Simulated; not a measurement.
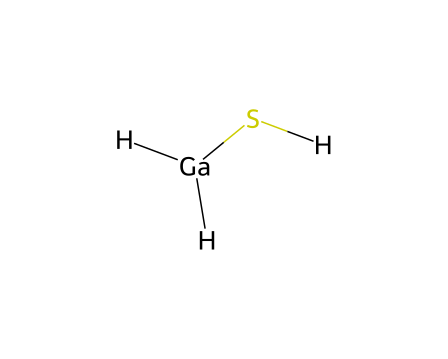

Figure made from data computed with an electronic-structure code.

2D structure.

Write the SMILES.

[SH][GaH2]

Give the formula, hydrogens included.

GaH3S.

An optimisation with PBE0-D4/def2-TZVP gave a structure of which point group?

Cs.

The PBE0-D4/def2-TZVP relaxation behind this (5 atoms in its input) took 7.5 s (wall time) on 2 threads (processor not recorded). The program was a development build.
